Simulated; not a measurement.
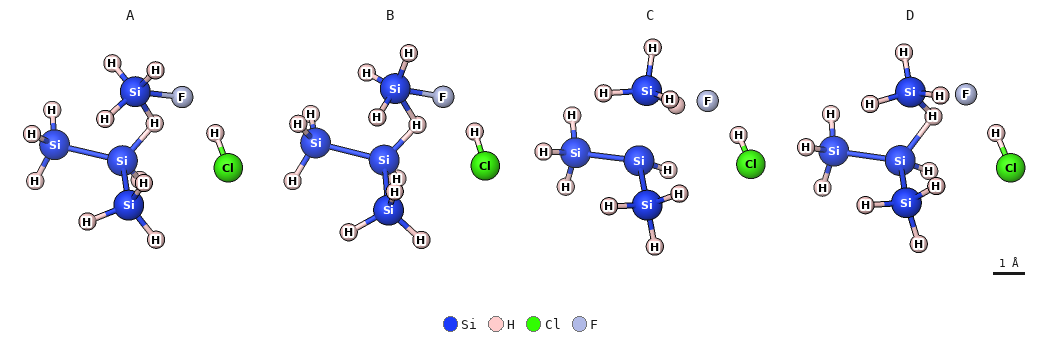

4 geometries from one constrained relaxation of Si₄H₁₂ClF, in shuffled order. Style: ball-and-stick. Shown at a tilt.

The reaction that was planned forms Si1–Cl7, H6–F9, Si2–H8 and breaks Si1–Si2, H6–Cl7, H8–F9 (atoms numbered from 1 in input order).

The calculation used RKS PBE0-D4/def2-SVP. Set-up: held fixed: the distance between atoms 1 (Si) and 7 (Cl), the distance between atoms 6 (H) and 9 (F), the distance between atoms 2 (Si) and 8 (H), the distance between atoms 1 (Si) and 2 (Si), the distance between atoms 6 (H) and 7 (Cl), the distance between atoms 8 (H) and 9 (F), counting from 1; force threshold 0.04 eV/Å; at most 150 steps.

**Put them in the order of the run, from the start to the converged end.**

C, D, A, B. They are steps 0, 8, 17, 28, at +0.815 eV, +0.278 eV, +0.107 eV relative to the last. After 28 geometry steps the energy has fallen by 0.815 eV. The largest force component left free by the constraints goes from 0.58 to 0.036 eV/Å. The atom that moves furthest after the best rigid fit is an H atom (1.72 Å). Largest moves by element: H 1.72 Å, F 1.06 Å, Cl 0.77 Å, Si 0.52 Å. Among the contacts that change: F–Si 2.933 → 1.738 Å, H–Si 2.203 → 1.606 Å, H–Si 1.459 → 1.495 Å, H–Si 1.472 → 1.505 Å. New bonds form: F–Si (2.93 → 1.74 Å), H–Si (2.20 → 1.61 Å). Among the angles between lasting bonds that change: H–Si–H 136.5° → 96.3°, H–Si–H 106.5° → 137.1°, Si–Si–Si 120.4° → 108.8°. Among other motions, torsion angles change about Si–Si by about 65°.

Timing: the PBE0-D4/def2-SVP run behind this (18 atoms in its input) took 82 s on one NVIDIA H100 GPU, with 5 threads of AMD EPYC 7R13. The command was `dft run in.yaml --threads 5 --pin off --events-out ev --progress --plain --max-ram 66560MiB --backend cuda --devices 0, --max-vram 37GiB`. The host and GPU were shared with other jobs. The program was a development build.
